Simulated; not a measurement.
# CH5ClZn: the cost of one run

Method: RKS PBE-D4/def2-SVP.

## (1) Starting point

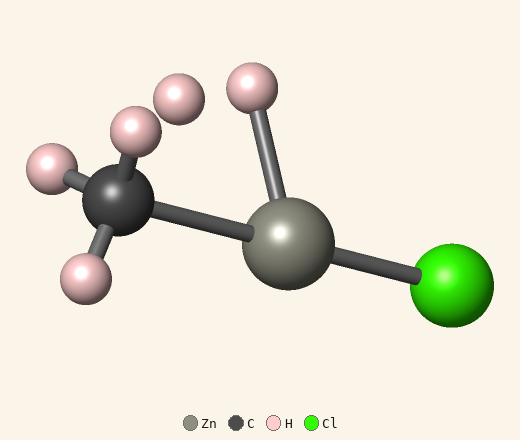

The starting structure, seen from a chosen angle (zinc grey, carbon dark grey, hydrogen pink, chlorine green).

As a file:

```xyz
8

Zn    0.0000    0.0000    0.0000
C     0.0000    0.0000    2.3300
H    -0.9996   -0.3092    2.7005
H     0.7676   -0.7111    2.7005
H     0.2320    1.0203    2.7005
Cl    0.0000    0.0000   -2.2400
H    -1.3331    1.1713    0.5897
H    -1.0619    0.9331    1.5733
```

## (2) Pulling towards end A

Springs on the bonds that form and break draw the guess towards this end; the thresholds are loose.

The input, input.yaml:

```yaml
crystal:
  periodic: [false, false, false]
  atoms:
    - { symbol: Zn, position_ang: [0.0, 0.0, 0.0] }
    - { symbol: C, position_ang: [0.0, 0.0, 2.33] }
    - { symbol: H, position_ang: [-0.9996, -0.3092, 2.7005] }
    - { symbol: H, position_ang: [0.7676, -0.7111, 2.7005] }
    - { symbol: H, position_ang: [0.232, 1.0203, 2.7005] }
    - { symbol: Cl, position_ang: [0.0, 0.0, -2.24] }
    - { symbol: H, position_ang: [-1.3331, 1.1713, 0.5897] }
    - { symbol: H, position_ang: [-1.0619, 0.9331, 1.5733] }
basis:
  gaussian: { orbitals: def2-SVP }
hamiltonian:
  xc: pbe
  dispersion: d4
relax:
  f_tol: 0.15
  max_steps: 25
  restrain:
    - { distance: [0, 6], at: 2.77, k: 30.0 }
    - { distance: [7, 1], at: 2.31, k: 30.0 }
    - { distance: [0, 1], at: 1.98, k: 30.0 }
    - { distance: [7, 6], at: 0.66, k: 30.0 }
```

Started as:

```sh
> dft run input.yaml --threads 2 --pin off --max-ram 3072MiB --backend cpu --events-out ev --progress --plain --runs-dir out
```

What time and memory should one allow on 2 threads of Arm Neoverse V1, shared host?

About 12 s, with a peak of 0.13 GiB.
